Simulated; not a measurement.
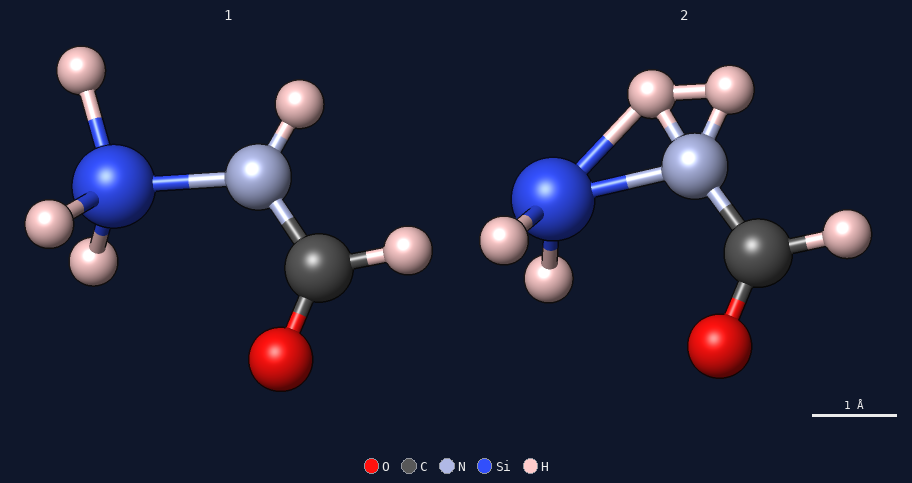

Two geometries of CH$_{5}$NOSi, drawn at one scale. One is the start of a relaxation, the other its converged end. A ball-and-stick model, seen at a tilt.

Level of theory: RHF/def2-SVP. Settings: no spin polarisation; force threshold 0.02 eV/Å; at most 50 steps.

### Which of the two is the end point?

Structure 1 is the relaxed one. The run was meant to prepare an end point of a later path (hydrogen shift) calculation, from a guessed geometry; whether the relaxed structure still is that end point isn't judged here. An H atom moves most after the best rigid fit: 1.45 Å. Largest moves by element: H 1.45 Å, C 0.28 Å, N 0.28 Å, O 0.27 Å, Si 0.25 Å. Among the contacts that change: H–H 0.953 → 2.724 Å, H–N 1.040 → 2.573 Å, H–Si 1.722 → 1.480 Å, C–N 1.339 → 1.359 Å. Bonds break: H–N (1.04 → 2.57 Å). Among the angles between lasting bonds that change: N–Si–H 34.7° → 104.4°, H–Si–H 120.6° → 109.9°, C–N–Si 114.7° → 121.9°. The energy falls by 749.0 kJ/mol in 11 accepted moves (12 points after the start). The largest force component goes from 6 to 0.01 eV/Å. The line search rejected the trial step at point 11 of the run, counted from 0.

Cost: the run behind this (9 atoms in its input) needed 23 s of wall time on one thread (processor not recorded). Launch command: `dft run input.yaml --threads 1 --pin off --max-ram 2048MiB --backend cpu --events-out ev --progress --plain --runs-dir out`. The program was a development build.
